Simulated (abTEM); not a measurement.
# ZnCu seen along [001] in a scanning transmission electron microscope

ZnCu, cubic, space group Pm3̄m (No. 221), a = 2.971 Å. Multislice simulation (abTEM) with 200 keV electrons focused to a probe of 25 mrad half-angle, through 24 Å of crystal along [001], with the atoms at rest. The potential is that of free atoms plus the change by bonding from a density by PBE in GPAW (a 450 eV cutoff and 8 × 8 × 8 k-points). The annular bright-field detector collects from 12 to 25 mrad. Symbols in the lower left quarter mark the atom columns.

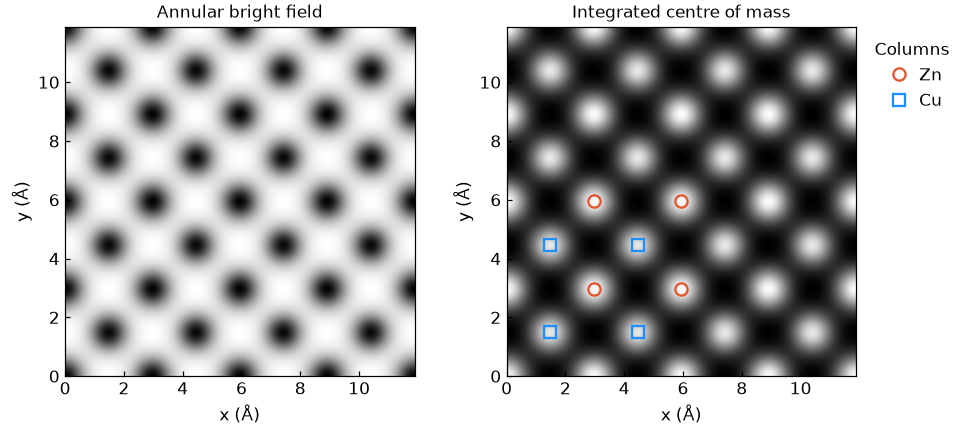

In the annular bright field atoms are dark: the Zn column lies about 23 % under the open gap and Cu about 23 %. The integrated centre-of-mass signal is built from the deflection of the beam and is bright on the atoms; here the Zn column is the brightest and Cu the faintest of the columns.

Whether ZnCu takes this structure at room conditions isn't tested here.

Run time: 5 s on 1 thread of Arm Neoverse V2, shared host (abTEM, STEM image, ZnCu).
